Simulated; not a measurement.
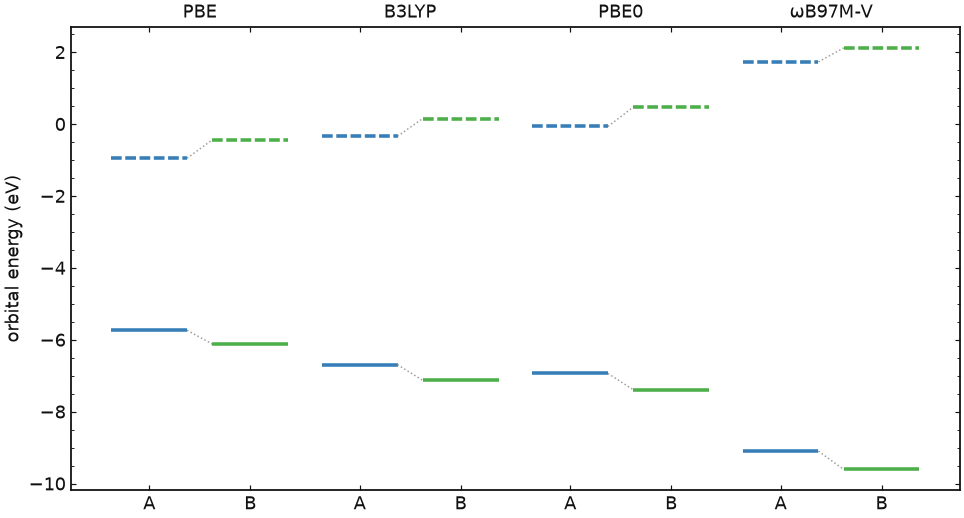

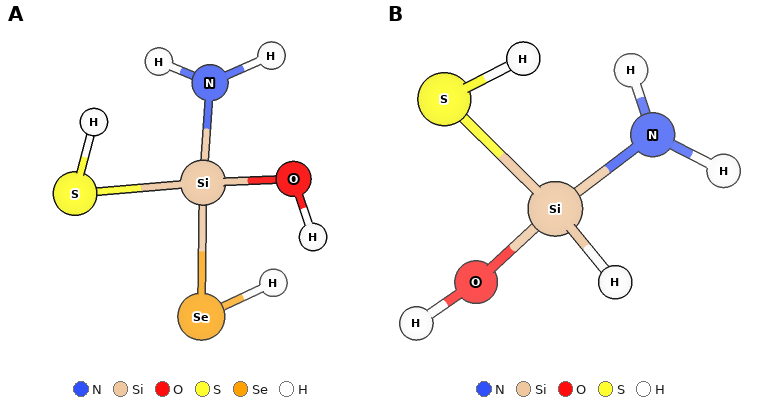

One change: A, SiNH₅SeSO (SMILES N[Si@@](O)(S)[SeH]), becomes B, SiNH₅SO (SMILES N[Si@H](O)S). SeH on Si is replaced by H. HOMO (solid) and LUMO (dashed) computed in def2-TZVPP at PBE0-D4/def2-TZVP geometries, both minima by their frequencies, gas phase. Empty levels above zero depend strongly on the basis.

Question: What does the change do to HOMO and LUMO?

Answer: PBE: the HOMO falls by 0.38 eV, the LUMO rises by 0.51 eV, and the separation goes from 4.79 to 5.68 eV. B3LYP: the HOMO falls by 0.44 eV, the LUMO rises by 0.49 eV, and the separation goes from 6.35 to 7.29 eV. PBE0: the HOMO falls by 0.45 eV, the LUMO rises by 0.54 eV, and the separation goes from 6.87 to 7.86 eV. ωB97M-V: the HOMO falls by 0.51 eV, the LUMO rises by 0.39 eV, and the separation goes from 10.83 to 11.73 eV.

Question: Do the functionals agree on the effect?

Answer: They agree on the direction for both levels; the HOMO shift lies between −0.51 and −0.38 eV and the LUMO shift between 0.39 and 0.54 eV, while the separations themselves differ by up to 6.0 eV between functionals.
